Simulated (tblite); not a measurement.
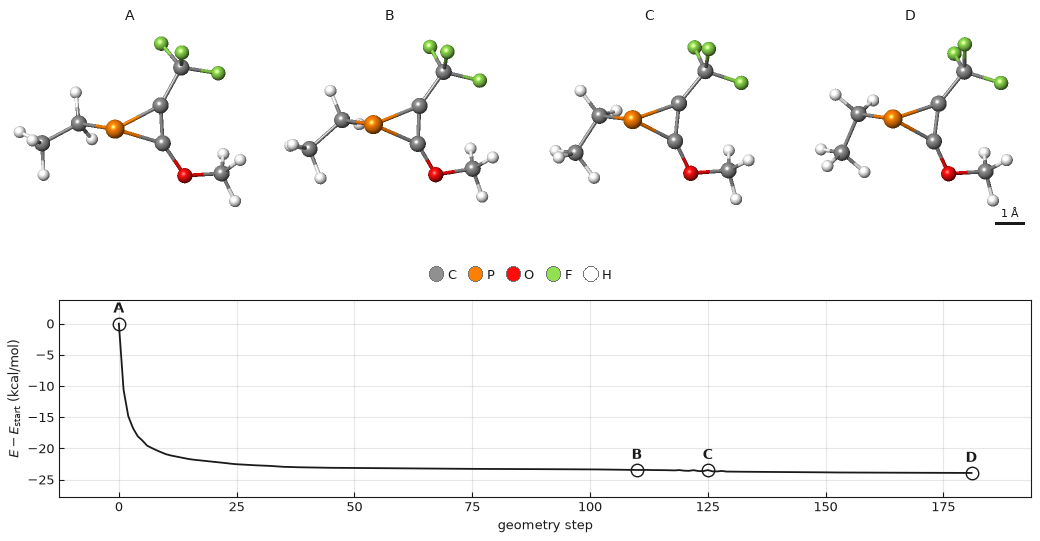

Frames of a relaxation of C6H8F3OP, marked on the history of the run. A ball-and-stick model, seen from a free direction.

All numbers below come from GFN2-xTB geometry optimisation, gas phase (tblite). 

> Describe the path.

After 181 geometry steps the energy has fallen by 23.9 kcal/mol. The atom that moves furthest after the best rigid fit is an H atom (1.48 Å). By element the largest moves are H 1.48 Å, C 0.82 Å, F 0.75 Å, O 0.58 Å, P 0.58 Å. Some distances before and after: C–O 1.413 → 1.306 Å, C–C 1.506 → 1.463 Å, C–H 1.131 → 1.092 Å, C–F 1.380 → 1.341 Å. Bond angles that change, for instance: C–P–C 113.3° → 100.0°, C–P–C 111.6° → 101.6°, O–C–H 115.1° → 106.0°. Groups turn about C–P by about 65°, C–C by about 25°, C–C by about 20°. From step 0 to 110: an H atom moves most (0.66 Å), energy −23.4 kcal/mol. From step 110 to 125: an H atom moves most (0.52 Å), energy −0.02 kcal/mol. From step 125 to 181: an H atom moves most (0.50 Å), energy −0.46 kcal/mol.
